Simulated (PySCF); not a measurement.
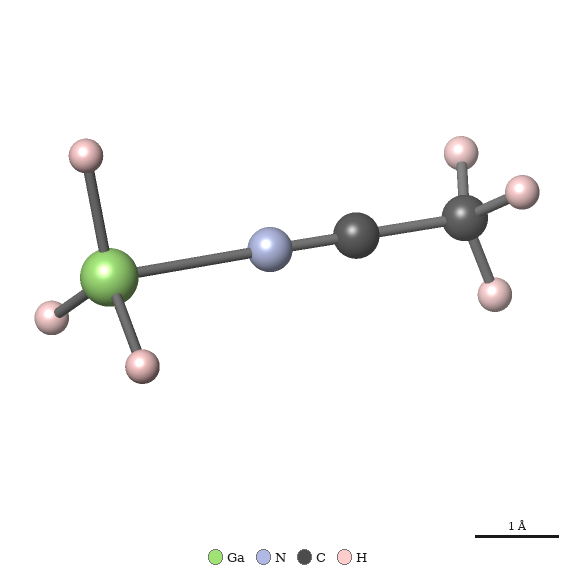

The picture comes from a calculation with PySCF.

Rendered structure (ball-and-stick style). Every bond is drawn as one stick, whatever its order.

**Which formula does it have?**

C2H6GaN, 10 atoms: 2 carbon, 6 hydrogen, 1 gallium and 1 nitrogen.

**Count the bonded pairs by element.**

3 Ga–H, 3 C–H, 1 Ga–N, 1 C–N, 1 C–C. Sticks follow a distance rule.

The PBE0-D3(BJ)/def2-SVP geometry optimisation behind this (10 atoms in its input) took 69 s (wall time) on one thread of Intel Xeon at 2.5 GHz, with a peak memory of 0.42 GiB. The host was shared, so the time is rough.
